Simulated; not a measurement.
## SnH$_{5}$F: molecular dynamics (part 1 of 3)

SnH$_{5}$F, computed with RKS PBE-D4/def2-SVP.

It belongs to a series of runs on one base structure; here: dynamics from the highest image of the converged band. Figures and captions count atoms from 1; the log counts them from 0 in places.

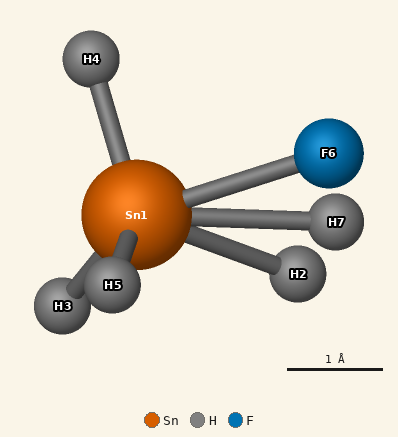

*The structure as given in the input (ball-and-stick view, seen at a tilt; atoms are numbered from 1 in the order of the input). Sticks mark near contacts.*

The input:
```yaml
crystal:
  periodic: [false, false, false]
  atoms:
    - { symbol: Sn, position_ang: [-0.206943, 0.0, -0.154628] }
    - { symbol: H, position_ang: [-0.029255, 0.0, 1.940644] }
    - { symbol: H, position_ang: [1.525564, 0.0, -0.0227] }
    - { symbol: H, position_ang: [-0.706976, 1.47285, -0.887741] }
    - { symbol: H, position_ang: [-0.706976, -1.47285, -0.887741] }
    - { symbol: F, position_ang: [-2.018698, 0.0, 1.120511] }
    - { symbol: H, position_ang: [-0.998016, 0.0, 1.820954] }
basis:
  gaussian: { orbitals: def2-SVP }
hamiltonian:
  xc: pbe
  dispersion: d4
md:
  timestep: 0.5
  n_steps: 200
  ensemble: nve
  temperature: 300.0
  initial_velocities: maxwell_boltzmann
  seed: 9390
```

Run on 1 thread of Arm Neoverse V2, 24 GiB of memory available, shared host.

Run as:
```bash
dft run input.yaml --threads 1 --pin off --max-ram 2048MiB --backend cpu --events-out ev --progress --plain --runs-dir out
```

Output:
```
Engine: dft, aarch64-unknown-linux-gnu
Functional definition: PBE
  parameter kappa = 0.804
  parameter beta = 0.06672455060314922
  exchange = pbe_x(kappa = kappa, mu = beta*pi^2/3)
  correlation = pbe_c(beta = beta)
729 factors; their error is unknown
mean field evaluation 1: about -8620.1231 eV, gradient 3.4e1 eV
mean field evaluation 2: about -8604.4624 eV, gradient 1.0e2 eV
mean field evaluation 4: about -8622.2711 eV, gradient 3.8e0 eV
mean field evaluation 8: about -8622.3021 eV, gradient 3.9e-2 eV
mean field evaluation 16: about -8622.2852 eV, gradient 7.5e-5 eV
mean field -8622.28515930 eV, -316.8631352095 hartree, gradient 7.5e-5 eV, S^2 0.000000; 0 other end points of the search recorded, 0 dependent functions left out
the calculation of the forces begins
reference -8622.28519720 eV, -316.8631366023 hartree; 18, 18 occupied and 47, 47 virtual orbitals, 729 factors
md step     0: t =     0.00 fs  T =   300.0 K  F+E_penalty+E_count = -8622.37516796 eV  E_kin = 0.193890 eV  conserved = -8622.18127796 eV  (26 SCF iters)
these checks for a lower state are left out or cut short: starts, cluster_reference, orbital_swaps, neighbouring_geometries, increment
729 factors; their error is unknown
mean field -8622.28327140 eV, -316.8630658303 hartree, gradient 6.6e-6 eV, S^2 0.000000; 0 other end points of the search recorded, 0 dependent functions left out
the calculation of the forces begins
reference -8622.28330932 eV, -316.8630672238 hartree; 18, 18 occupied and 47, 47 virtual orbitals, 729 factors
md step     1: t =     0.50 fs  T =   297.6 K  F+E_penalty+E_count = -8622.37362579 eV  E_kin = 0.192359 eV  conserved = -8622.18126714 eV  (27 SCF iters)
[... from here on the SCF iterations and repeated set-up lines of each step are left out, up to the last step ...]
md step     2: t =     1.00 fs  T =   291.6 K  F+E_penalty+E_count = -8622.36972275 eV  E_kin = 0.188477 eV  conserved = -8622.18124558 eV  (27 SCF iters)
md step     3: t =     1.50 fs  T =   282.5 K  F+E_penalty+E_count = -8622.36378731 eV  E_kin = 0.182572 eV  conserved = -8622.18121517 eV  (27 SCF iters)
md step     4: t =     2.00 fs  T =   270.9 K  F+E_penalty+E_count = -8622.35628714 eV  E_kin = 0.175108 eV  conserved = -8622.18117907 eV  (27 SCF iters)
md step     5: t =     2.50 fs  T =   257.8 K  F+E_penalty+E_count = -8622.34778065 eV  E_kin = 0.166640 eV  conserved = -8622.18114103 eV  (28 SCF iters)
md step     6: t =     3.00 fs  T =   244.1 K  F+E_penalty+E_count = -8622.33885668 eV  E_kin = 0.157751 eV  conserved = -8622.18110525 eV  (27 SCF iters)
md step     7: t =     3.50 fs  T =   230.5 K  F+E_penalty+E_count = -8622.33007001 eV  E_kin = 0.148995 eV  conserved = -8622.18107543 eV  (27 SCF iters)
md step     8: t =     4.00 fs  T =   217.9 K  F+E_penalty+E_count = -8622.32188443 eV  E_kin = 0.140830 eV  conserved = -8622.18105412 eV  (28 SCF iters)
md step     9: t =     4.50 fs  T =   206.7 K  F+E_penalty+E_count = -8622.31463313 eV  E_kin = 0.133591 eV  conserved = -8622.18104226 eV  (27 SCF iters)
md step    10: t =     5.00 fs  T =   197.2 K  F+E_penalty+E_count = -8622.30850388 eV  E_kin = 0.127465 eV  conserved = -8622.18103916 eV  (27 SCF iters)
md step    11: t =     5.50 fs  T =   189.6 K  F+E_penalty+E_count = -8622.30355061 eV  E_kin = 0.122508 eV  conserved = -8622.18104228 eV  (27 SCF iters)
md step    12: t =     6.00 fs  T =   183.6 K  F+E_penalty+E_count = -8622.29972980 eV  E_kin = 0.118681 eV  conserved = -8622.18104836 eV  (28 SCF iters)
md step    13: t =     6.50 fs  T =   179.3 K  F+E_penalty+E_count = -8622.29695179 eV  E_kin = 0.115898 eV  conserved = -8622.18105373 eV  (27 SCF iters)
md step    14: t =     7.00 fs  T =   176.5 K  F+E_penalty+E_count = -8622.29513792 eV  E_kin = 0.114083 eV  conserved = -8622.18105514 eV  (27 SCF iters)
md step    15: t =     7.50 fs  T =   175.2 K  F+E_penalty+E_count = -8622.29427182 eV  E_kin = 0.113222 eV  conserved = -8622.18105017 eV  (27 SCF iters)
md step    16: t =     8.00 fs  T =   175.5 K  F+E_penalty+E_count = -8622.29443654 eV  E_kin = 0.113399 eV  conserved = -8622.18103781 eV  (27 SCF iters)
md step    17: t =     8.50 fs  T =   177.6 K  F+E_penalty+E_count = -8622.29583089 eV  E_kin = 0.114812 eV  conserved = -8622.18101885 eV  (26 SCF iters)
md step    18: t =     9.00 fs  T =   182.2 K  F+E_penalty+E_count = -8622.29876156 eV  E_kin = 0.117766 eV  conserved = -8622.18099529 eV  (27 SCF iters)
md step    19: t =     9.50 fs  T =   189.8 K  F+E_penalty+E_count = -8622.30361310 eV  E_kin = 0.122643 eV  conserved = -8622.18097056 eV  (26 SCF iters)
md step    20: t =    10.00 fs  T =   200.9 K  F+E_penalty+E_count = -8622.31079926 eV  E_kin = 0.129851 eV  conserved = -8622.18094823 eV  (27 SCF iters)
md step    21: t =    10.50 fs  T =   216.3 K  F+E_penalty+E_count = -8622.32071112 eV  E_kin = 0.139781 eV  conserved = -8622.18093031 eV  (27 SCF iters)
md step    22: t =    11.00 fs  T =   236.4 K  F+E_penalty+E_count = -8622.33368849 eV  E_kin = 0.152774 eV  conserved = -8622.18091470 eV  (27 SCF iters)
md step    23: t =    11.50 fs  T =   261.7 K  F+E_penalty+E_count = -8622.35003920 eV  E_kin = 0.169141 eV  conserved = -8622.18089836 eV  (27 SCF iters)
md step    24: t =    12.00 fs  T =   292.7 K  F+E_penalty+E_count = -8622.37005998 eV  E_kin = 0.189171 eV  conserved = -8622.18088852 eV  (27 SCF iters)
md step    25: t =    12.50 fs  T =   329.6 K  F+E_penalty+E_count = -8622.39394298 eV  E_kin = 0.213042 eV  conserved = -8622.18090138 eV  (27 SCF iters)
md step    26: t =    13.00 fs  T =   372.4 K  F+E_penalty+E_count = -8622.42159696 eV  E_kin = 0.240656 eV  conserved = -8622.18094105 eV  (27 SCF iters)
md step    27: t =    13.50 fs  T =   420.3 K  F+E_penalty+E_count = -8622.45259790 eV  E_kin = 0.271612 eV  conserved = -8622.18098562 eV  (27 SCF iters, 3 dispersion substeps)
md step    28: t =    14.00 fs  T =   472.4 K  F+E_penalty+E_count = -8622.48635943 eV  E_kin = 0.305334 eV  conserved = -8622.18102547 eV  (26 SCF iters, 3 dispersion substeps)
md step    29: t =    14.50 fs  T =   528.1 K  F+E_penalty+E_count = -8622.52237305 eV  E_kin = 0.341323 eV  conserved = -8622.18105049 eV  (27 SCF iters, 3 dispersion substeps)
md step    30: t =    15.00 fs  T =   586.9 K  F+E_penalty+E_count = -8622.56036126 eV  E_kin = 0.379300 eV  conserved = -8622.18106142 eV  (27 SCF iters, 3 dispersion substeps)
md step    31: t =    15.50 fs  T =   648.6 K  F+E_penalty+E_count = -8622.60023843 eV  E_kin = 0.419165 eV  conserved = -8622.18107324 eV  (26 SCF iters, 3 dispersion substeps)
md step    32: t =    16.00 fs  T =   712.9 K  F+E_penalty+E_count = -8622.64186314 eV  E_kin = 0.460756 eV  conserved = -8622.18110721 eV  (27 SCF iters, 3 dispersion substeps)
md step    33: t =    16.50 fs  T =   779.1 K  F+E_penalty+E_count = -8622.68471498 eV  E_kin = 0.503541 eV  conserved = -8622.18117426 eV  (26 SCF iters, 3 dispersion substeps)
md step    34: t =    17.00 fs  T =   845.6 K  F+E_penalty+E_count = -8622.72774387 eV  E_kin = 0.546482 eV  conserved = -8622.18126222 eV  (27 SCF iters, 3 dispersion substeps)
md step    35: t =    17.50 fs  T =   910.2 K  F+E_penalty+E_count = -8622.76957099 eV  E_kin = 0.588232 eV  conserved = -8622.18133937 eV  (27 SCF iters, 3 dispersion substeps)
md step    36: t =    18.00 fs  T =   971.1 K  F+E_penalty+E_count = -8622.80897613 eV  E_kin = 0.627602 eV  conserved = -8622.18137390 eV  (26 SCF iters, 3 dispersion substeps)
md step    37: t =    18.50 fs  T =  1027.4 K  F+E_penalty+E_count = -8622.84538598 eV  E_kin = 0.664034 eV  conserved = -8622.18135244 eV  (25 SCF iters, 3 dispersion substeps)
md step    38: t =    19.00 fs  T =  1079.7 K  F+E_penalty+E_count = -8622.87908230 eV  E_kin = 0.697797 eV  conserved = -8622.18128559 eV  (25 SCF iters, 3 dispersion substeps)
md step    39: t =    19.50 fs  T =  1129.3 K  F+E_penalty+E_count = -8622.91104087 eV  E_kin = 0.729840 eV  conserved = -8622.18120079 eV  (24 SCF iters, 3 dispersion substeps)
md step    40: t =    20.00 fs  T =  1178.1 K  F+E_penalty+E_count = -8622.94251387 eV  E_kin = 0.761384 eV  conserved = -8622.18112955 eV  (26 SCF iters, 3 dispersion substeps)
md step    41: t =    20.50 fs  T =  1227.7 K  F+E_penalty+E_count = -8622.97455172 eV  E_kin = 0.793455 eV  conserved = -8622.18109685 eV  (26 SCF iters, 3 dispersion substeps)
md step    42: t =    21.00 fs  T =  1278.8 K  F+E_penalty+E_count = -8623.00762645 eV  E_kin = 0.826514 eV  conserved = -8622.18111293 eV  (26 SCF iters, 3 dispersion substeps)
md step    43: t =    21.50 fs  T =  1331.1 K  F+E_penalty+E_count = -8623.04147180 eV  E_kin = 0.860303 eV  conserved = -8622.18116851 eV  (25 SCF iters, 3 dispersion substeps)
md step    44: t =    22.00 fs  T =  1383.2 K  F+E_penalty+E_count = -8623.07522398 eV  E_kin = 0.893989 eV  conserved = -8622.18123454 eV  (24 SCF iters, 3 dispersion substeps)
md step    45: t =    22.50 fs  T =  1433.7 K  F+E_penalty+E_count = -8623.10787373 eV  E_kin = 0.926602 eV  conserved = -8622.18127177 eV  (24 SCF iters, 3 dispersion substeps)
md step    46: t =    23.00 fs  T =  1481.7 K  F+E_penalty+E_count = -8623.13886404 eV  E_kin = 0.957610 eV  conserved = -8622.18125441 eV  (24 SCF iters, 3 dispersion substeps)
md step    47: t =    23.50 fs  T =  1527.6 K  F+E_penalty+E_count = -8623.16846851 eV  E_kin = 0.987275 eV  conserved = -8622.18119390 eV  (25 SCF iters, 3 dispersion substeps)
md step    48: t =    24.00 fs  T =  1572.7 K  F+E_penalty+E_count = -8623.19759681 eV  E_kin = 1.016457 eV  conserved = -8622.18114003 eV  (25 SCF iters, 3 dispersion substeps)
md step    49: t =    24.50 fs  T =  1618.3 K  F+E_penalty+E_count = -8623.22703245 eV  E_kin = 1.045885 eV  conserved = -8622.18114783 eV  (25 SCF iters, 3 dispersion substeps)
md step    50: t =    25.00 fs  T =  1663.9 K  F+E_penalty+E_count = -8623.25662540 eV  E_kin = 1.075397 eV  conserved = -8622.18122814 eV  (24 SCF iters, 3 dispersion substeps)
md step    51: t =    25.50 fs  T =  1707.9 K  F+E_penalty+E_count = -8623.28513524 eV  E_kin = 1.103800 eV  conserved = -8622.18133535 eV  (24 SCF iters, 3 dispersion substeps)
md step    52: t =    26.00 fs  T =  1747.6 K  F+E_penalty+E_count = -8623.31090775 eV  E_kin = 1.129503 eV  conserved = -8622.18140455 eV  (24 SCF iters, 3 dispersion substeps)
md step    53: t =    26.50 fs  T =  1781.6 K  F+E_penalty+E_count = -8623.33285808 eV  E_kin = 1.151459 eV  conserved = -8622.18139872 eV  (24 SCF iters, 3 dispersion substeps)
md step    54: t =    27.00 fs  T =  1809.9 K  F+E_penalty+E_count = -8623.35104780 eV  E_kin = 1.169720 eV  conserved = -8622.18132762 eV  (25 SCF iters, 3 dispersion substeps)
md step    55: t =    27.50 fs  T =  1834.0 K  F+E_penalty+E_count = -8623.36655339 eV  E_kin = 1.185320 eV  conserved = -8622.18123293 eV  (24 SCF iters, 3 dispersion substeps)
md step    56: t =    28.00 fs  T =  1856.2 K  F+E_penalty+E_count = -8623.38083490 eV  E_kin = 1.199674 eV  conserved = -8622.18116093 eV  (24 SCF iters, 3 dispersion substeps)
md step    57: t =    28.50 fs  T =  1878.2 K  F+E_penalty+E_count = -8623.39501861 eV  E_kin = 1.213876 eV  conserved = -8622.18114218 eV  (24 SCF iters, 3 dispersion substeps)
md step    58: t =    29.00 fs  T =  1900.4 K  F+E_penalty+E_count = -8623.40941823 eV  E_kin = 1.228235 eV  conserved = -8622.18118275 eV  (25 SCF iters, 3 dispersion substeps)
md step    59: t =    29.50 fs  T =  1922.0 K  F+E_penalty+E_count = -8623.42344589 eV  E_kin = 1.242186 eV  conserved = -8622.18126036 eV  (23 SCF iters, 3 dispersion substeps)
md step    60: t =    30.00 fs  T =  1941.2 K  F+E_penalty+E_count = -8623.43595111 eV  E_kin = 1.254618 eV  conserved = -8622.18133272 eV  (25 SCF iters, 3 dispersion substeps)
md step    61: t =    30.50 fs  T =  1956.6 K  F+E_penalty+E_count = -8623.44587826 eV  E_kin = 1.264523 eV  conserved = -8622.18135533 eV  (25 SCF iters, 3 dispersion substeps)
md step    62: t =    31.00 fs  T =  1967.6 K  F+E_penalty+E_count = -8623.45294407 eV  E_kin = 1.271633 eV  conserved = -8622.18131072 eV  (25 SCF iters, 3 dispersion substeps)
md step    63: t =    31.50 fs  T =  1975.3 K  F+E_penalty+E_count = -8623.45788183 eV  E_kin = 1.276652 eV  conserved = -8622.18123033 eV  (25 SCF iters, 3 dispersion substeps)
md step    64: t =    32.00 fs  T =  1981.7 K  F+E_penalty+E_count = -8623.46194128 eV  E_kin = 1.280758 eV  conserved = -8622.18118288 eV  (25 SCF iters, 3 dispersion substeps)
md step    65: t =    32.50 fs  T =  1987.7 K  F+E_penalty+E_count = -8623.46585691 eV  E_kin = 1.284635 eV  conserved = -8622.18122158 eV  (24 SCF iters, 3 dispersion substeps)
md step    66: t =    33.00 fs  T =  1992.4 K  F+E_penalty+E_count = -8623.46905558 eV  E_kin = 1.287718 eV  conserved = -8622.18133768 eV  (24 SCF iters, 3 dispersion substeps)
md step    67: t =    33.50 fs  T =  1993.4 K  F+E_penalty+E_count = -8623.46978915 eV  E_kin = 1.288323 eV  conserved = -8622.18146584 eV  (24 SCF iters, 3 dispersion substeps)
md step    68: t =    34.00 fs  T =  1987.6 K  F+E_penalty+E_count = -8623.46610911 eV  E_kin = 1.284572 eV  conserved = -8622.18153689 eV  (24 SCF iters, 3 dispersion substeps)
md step    69: t =    34.50 fs  T =  1973.4 K  F+E_penalty+E_count = -8623.45691253 eV  E_kin = 1.275387 eV  conserved = -8622.18152584 eV  (24 SCF iters, 3 dispersion substeps)
md step    70: t =    35.00 fs  T =  1950.9 K  F+E_penalty+E_count = -8623.44235299 eV  E_kin = 1.260897 eV  conserved = -8622.18145569 eV  (24 SCF iters, 3 dispersion substeps)
md step    71: t =    35.50 fs  T =  1921.9 K  F+E_penalty+E_count = -8623.42351308 eV  E_kin = 1.242141 eV  conserved = -8622.18137251 eV  (24 SCF iters, 3 dispersion substeps)
md step    72: t =    36.00 fs  T =  1888.3 K  F+E_penalty+E_count = -8623.40170024 eV  E_kin = 1.220383 eV  conserved = -8622.18131719 eV  (24 SCF iters, 3 dispersion substeps)
md step    73: t =    36.50 fs  T =  1851.3 K  F+E_penalty+E_count = -8623.37780673 eV  E_kin = 1.196498 eV  conserved = -8622.18130883 eV  (25 SCF iters, 3 dispersion substeps)
md step    74: t =    37.00 fs  T =  1811.3 K  F+E_penalty+E_count = -8623.35200373 eV  E_kin = 1.170664 eV  conserved = -8622.18134008 eV  (25 SCF iters, 3 dispersion substeps)
md step    75: t =    37.50 fs  T =  1767.7 K  F+E_penalty+E_count = -8623.32385591 eV  E_kin = 1.142477 eV  conserved = -8622.18137900 eV  (24 SCF iters, 3 dispersion substeps)
md step    76: t =    38.00 fs  T =  1719.7 K  F+E_penalty+E_count = -8623.29282085 eV  E_kin = 1.111440 eV  conserved = -8622.18138122 eV  (24 SCF iters, 3 dispersion substeps)
md step    77: t =    38.50 fs  T =  1667.4 K  F+E_penalty+E_count = -8623.25893817 eV  E_kin = 1.077625 eV  conserved = -8622.18131332 eV  (24 SCF iters, 3 dispersion substeps)
md step    78: t =    39.00 fs  T =  1612.5 K  F+E_penalty+E_count = -8623.22332930 eV  E_kin = 1.042148 eV  conserved = -8622.18118156 eV  (23 SCF iters, 3 dispersion substeps)
md step    79: t =    39.50 fs  T =  1558.2 K  F+E_penalty+E_count = -8623.18807550 eV  E_kin = 1.007034 eV  conserved = -8622.18104123 eV  (24 SCF iters, 3 dispersion substeps)
md step    80: t =    40.00 fs  T =  1507.7 K  F+E_penalty+E_count = -8623.15536230 eV  E_kin = 0.974397 eV  conserved = -8622.18096537 eV  (24 SCF iters, 3 dispersion substeps)
md step    81: t =    40.50 fs  T =  1462.8 K  F+E_penalty+E_count = -8623.12638695 eV  E_kin = 0.945401 eV  conserved = -8622.18098631 eV  (25 SCF iters, 3 dispersion substeps)
md step    82: t =    41.00 fs  T =  1423.2 K  F+E_penalty+E_count = -8623.10087333 eV  E_kin = 0.919805 eV  conserved = -8622.18106876 eV  (24 SCF iters, 3 dispersion substeps)
md step    83: t =    41.50 fs  T =  1387.1 K  F+E_penalty+E_count = -8623.07759763 eV  E_kin = 0.896458 eV  conserved = -8622.18113937 eV  (25 SCF iters, 3 dispersion substeps)
md step    84: t =    42.00 fs  T =  1352.8 K  F+E_penalty+E_count = -8623.05548562 eV  E_kin = 0.874340 eV  conserved = -8622.18114533 eV  (25 SCF iters, 3 dispersion substeps)
md step    85: t =    42.50 fs  T =  1320.4 K  F+E_penalty+E_count = -8623.03443453 eV  E_kin = 0.853352 eV  conserved = -8622.18108303 eV  (25 SCF iters, 3 dispersion substeps)
md step    86: t =    43.00 fs  T =  1291.0 K  F+E_penalty+E_count = -8623.01538755 eV  E_kin = 0.834398 eV  conserved = -8622.18098959 eV  (25 SCF iters, 3 dispersion substeps)
md step    87: t =    43.50 fs  T =  1267.0 K  F+E_penalty+E_count = -8622.99978119 eV  E_kin = 0.818868 eV  conserved = -8622.18091285 eV  (24 SCF iters, 3 dispersion substeps)
md step    88: t =    44.00 fs  T =  1250.1 K  F+E_penalty+E_count = -8622.98880566 eV  E_kin = 0.807919 eV  conserved = -8622.18088708 eV  (24 SCF iters, 3 dispersion substeps)
md step    89: t =    44.50 fs  T =  1240.8 K  F+E_penalty+E_count = -8622.98286549 eV  E_kin = 0.801945 eV  conserved = -8622.18092087 eV  (24 SCF iters, 3 dispersion substeps)
md step    90: t =    45.00 fs  T =  1238.5 K  F+E_penalty+E_count = -8622.98144415 eV  E_kin = 0.800450 eV  conserved = -8622.18099447 eV  (24 SCF iters, 3 dispersion substeps)
md step    91: t =    45.50 fs  T =  1241.5 K  F+E_penalty+E_count = -8622.98341579 eV  E_kin = 0.802350 eV  conserved = -8622.18106603 eV  (24 SCF iters, 3 dispersion substeps)
md step    92: t =    46.00 fs  T =  1248.0 K  F+E_penalty+E_count = -8622.98770033 eV  E_kin = 0.806611 eV  conserved = -8622.18108933 eV  (24 SCF iters, 3 dispersion substeps)
md step    93: t =    46.50 fs  T =  1257.8 K  F+E_penalty+E_count = -8622.99397127 eV  E_kin = 0.812929 eV  conserved = -8622.18104243 eV  (24 SCF iters, 3 dispersion substeps)
md step    94: t =    47.00 fs  T =  1271.9 K  F+E_penalty+E_count = -8623.00297024 eV  E_kin = 0.822019 eV  conserved = -8622.18095150 eV  (24 SCF iters, 3 dispersion substeps)
md step    95: t =    47.50 fs  T =  1292.3 K  F+E_penalty+E_count = -8623.01608225 eV  E_kin = 0.835198 eV  conserved = -8622.18088445 eV  (25 SCF iters, 3 dispersion substeps)
md step    96: t =    48.00 fs  T =  1320.4 K  F+E_penalty+E_count = -8623.03430700 eV  E_kin = 0.853405 eV  conserved = -8622.18090205 eV  (25 SCF iters, 3 dispersion substeps)
md step    97: t =    48.50 fs  T =  1355.9 K  F+E_penalty+E_count = -8623.05734885 eV  E_kin = 0.876342 eV  conserved = -8622.18100722 eV  (23 SCF iters, 3 dispersion substeps)
md step    98: t =    49.00 fs  T =  1396.3 K  F+E_penalty+E_count = -8623.08357354 eV  E_kin = 0.902431 eV  conserved = -8622.18114218 eV  (24 SCF iters, 3 dispersion substeps)
md step    99: t =    49.50 fs  T =  1438.4 K  F+E_penalty+E_count = -8623.11087208 eV  E_kin = 0.929635 eV  conserved = -8622.18123663 eV  (24 SCF iters, 3 dispersion substeps)
md step   100: t =    50.00 fs  T =  1479.9 K  F+E_penalty+E_count = -8623.13772299 eV  E_kin = 0.956464 eV  conserved = -8622.18125915 eV  (24 SCF iters, 3 dispersion substeps)
md step   101: t =    50.50 fs  T =  1520.1 K  F+E_penalty+E_count = -8623.16369560 eV  E_kin = 0.982468 eV  conserved = -8622.18122767 eV  (24 SCF iters, 3 dispersion substeps)
md step   102: t =    51.00 fs  T =  1559.7 K  F+E_penalty+E_count = -8623.18920035 eV  E_kin = 1.008013 eV  conserved = -8622.18118719 eV  (24 SCF iters, 3 dispersion substeps)
md step   103: t =    51.50 fs  T =  1599.3 K  F+E_penalty+E_count = -8623.21480387 eV  E_kin = 1.033623 eV  conserved = -8622.18118040 eV  (24 SCF iters, 3 dispersion substeps)
md step   104: t =    52.00 fs  T =  1639.1 K  F+E_penalty+E_count = -8623.24056299 eV  E_kin = 1.059335 eV  conserved = -8622.18122832 eV  (24 SCF iters, 3 dispersion substeps)
```

Run time: the PBE-D4/def2-SVP dynamics run behind this (7 atoms in its input) took 3.4 min (wall time) on one thread of Arm Neoverse V2. The machine was shared, so the time is rough. The program was a development build.
